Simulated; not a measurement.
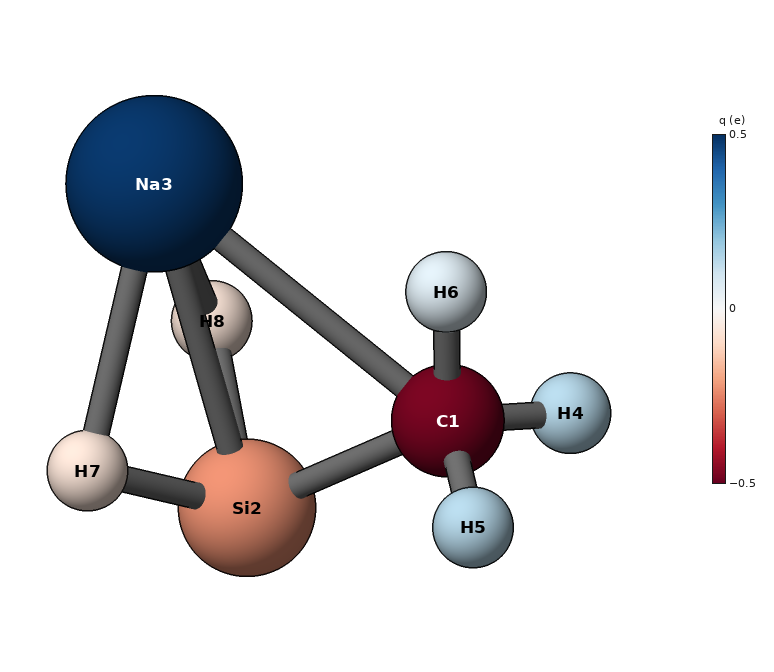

Atoms are coloured by their Mulliken charges. The geometry was computed by an optimisation with PBE0-D4/def2-TZVP. No frequency run is at hand to confirm it as a minimum. Method: RKS PBE0-D4/def2-TZVP.

**Which atom carries the highest charge (most positive or least negative)?**

Na3 (0.48 e).

**And the lowest?**

C1 (−0.47 e).

Give the Mulliken charges atom by atom.

```
atom  value (e)
  C1      −0.47
 Si2      −0.23
 Na3       0.48
  H4       0.14
  H5       0.14
  H6       0.06
  H7      −0.06
  H8      −0.06
```

Mulliken values depend strongly on the basis set and can even reverse the polarity of a bond.

Timing: the PBE0-D4/def2-TZVP run behind this (8 atoms in its input) took 21 s (wall time) on 2 threads of Arm Neoverse V1. The host was shared with other jobs. The program was a development build.
